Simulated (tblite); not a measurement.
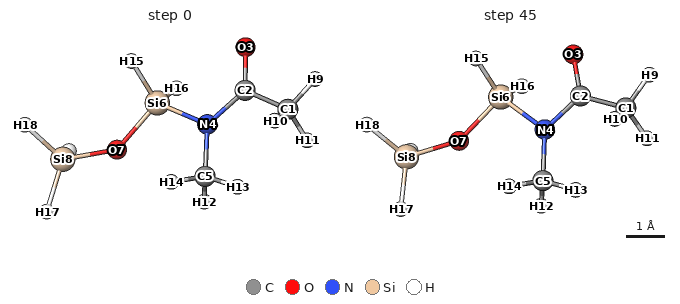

The structure of C3H11NO2Si2 before (left) and after (right) a relaxation, at one scale.

The picture is a ball-and-stick view, seen at a tilt.

The calculation used GFN2-xTB geometry optimisation, gas phase in tblite. 

### What changed between the two?

Over 45 geometry steps the energy falls by 8.64 kcal/mol. The atom that moves furthest after the best rigid fit is an H atom (0.43 Å). Largest moves by element: H 0.43 Å, O 0.40 Å, C 0.20 Å, Si 0.18 Å, N 0.15 Å. Among the contacts that change: O–Si 2.914 → 2.367 Å, C–N 1.384 → 1.330 Å, O–Si 1.659 → 1.616 Å, H–Si 1.495 → 1.452 Å. Bond angles that change, for instance: C–N–Si 116.8° → 104.4°, C–N–Si 116.7° → 128.2°, Si–O–Si 137.2° → 147.5°. Cost: 0.41 s on 1 thread of Arm Neoverse V1, with other jobs on the host.
